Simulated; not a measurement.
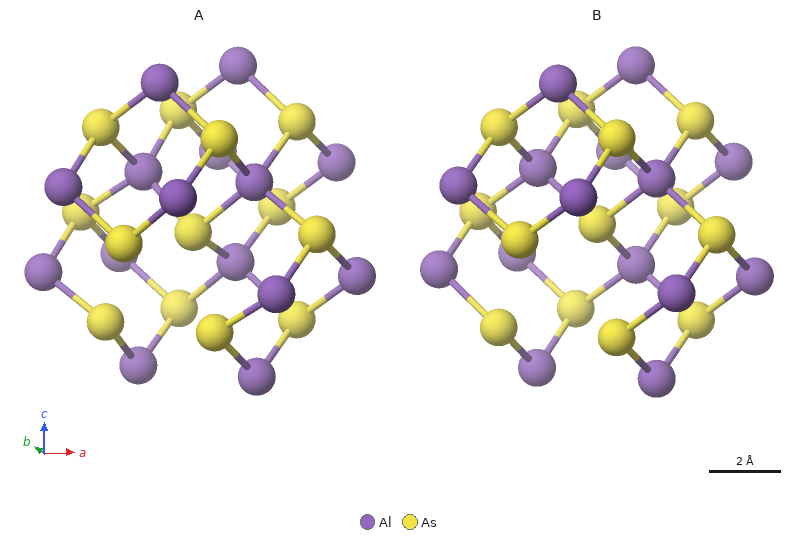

Two geometries of a defect cell of composition Al31As32 (cell charge −2), drawn at one scale. One is the start of a relaxation, the other its converged end. The picture is a ball-and-stick view of the atoms within 5.0 Å of the atom that moves most (axes of the cell of the calculation (origin shifted)), seen slightly off an axis.

The calculation used DFT, PBEsol, PAW, plane waves. Set-up: plane-wave cutoff 420 eV; k-point mesh 1 × 1 × 1; mesh shifted by (0.25, 0.25, 0.25); collinear spin; atoms relaxed in a fixed cell; force threshold 0.03 eV/Å; at most 80 steps.

Which of the two is the end point?

Structure A is the relaxed one. An As atom moves most: 0.35 Å along [−1 −1 −1]. Largest moves by element: As 0.35 Å, Al 0.19 Å. The lattice vectors keep their values. Among the contacts that change: Al–As 2.417 → 2.487 Å, Al–As 2.509 → 2.439 Å, Al–As 2.444 → 2.487 Å, Al–As 2.476 → 2.441 Å. Among the angles between lasting bonds that change: As–Al–As 109.5° → 120.9°, As–Al–As 110.2° → 121.0°, As–Al–As 111.4° → 121.0°. After 3 geometry steps the energy has fallen by 0.881 eV per cell of the calculation. Largest force component: 0.75 eV/Å at the start, 0.015 eV/Å at the end.

Limits of the set-up: the cell is charged, on a uniform background, and energies carry no finite-size correction.

Cost: the PBEsol relaxation behind this (63 atoms in its input) needed 6.9 s of wall time on one NVIDIA H100 GPU, with 4 threads of AMD EPYC 7R13. Launch command: `dft run in.yaml --threads 4 --pin off --max-ram 42750MiB --runs-dir r --events-out ev --progress --plain --backend cuda --devices 0, --max-vram 37GiB`. The host was shared, so the time is rough. The program was a development build.
